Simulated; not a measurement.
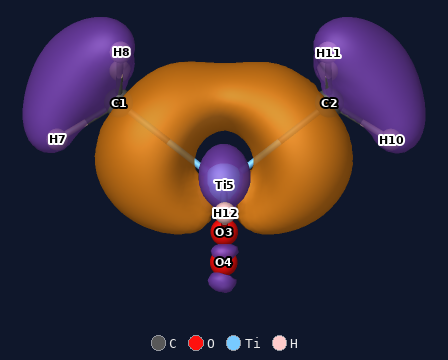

Figure. C₂H₈O₂Ti. The HOMO−1 at ±0.1 Å⁻³ᐟ² (orange and purple are the two phases), seen from one side.

Geometry: PBE0-D4/def2-SVP.

Method: isolated molecule in a Gaussian basis; Kohn-Sham density functional theory, functional PBE0.

```xyz
13

C    -1.6547    0.5640    0.0485
C     1.1668   -0.5783    1.1748
O     0.1127   -1.3830   -1.6775
O     1.0764    1.3991   -1.2694
Ti    0.2331    0.0015   -0.5746
H    -1.5777    1.3886    0.7781
H    -2.2622    0.9007   -0.8085
H    -2.1598   -0.2905    0.5309
H     1.1913    0.2672    1.8838
H     2.2008   -0.9054    0.9731
H     0.6114   -1.4127    1.6368
H    -0.2432   -2.2747   -1.6725
H     1.3255    2.2889   -1.0088
```

Question: Describe this orbital and give its energy.

Answer: Its weight (Hirshfeld) is mainly on C1 (about 30 %), C2 (about 30 %) and Ti5 (about 25 %). Its energy is −7.78 eV.

The run behind this (13 atoms in its input) took 9 s (wall time) on 2 threads of Arm Neoverse V1. The host was shared, so the time is rough. The program was a development build.
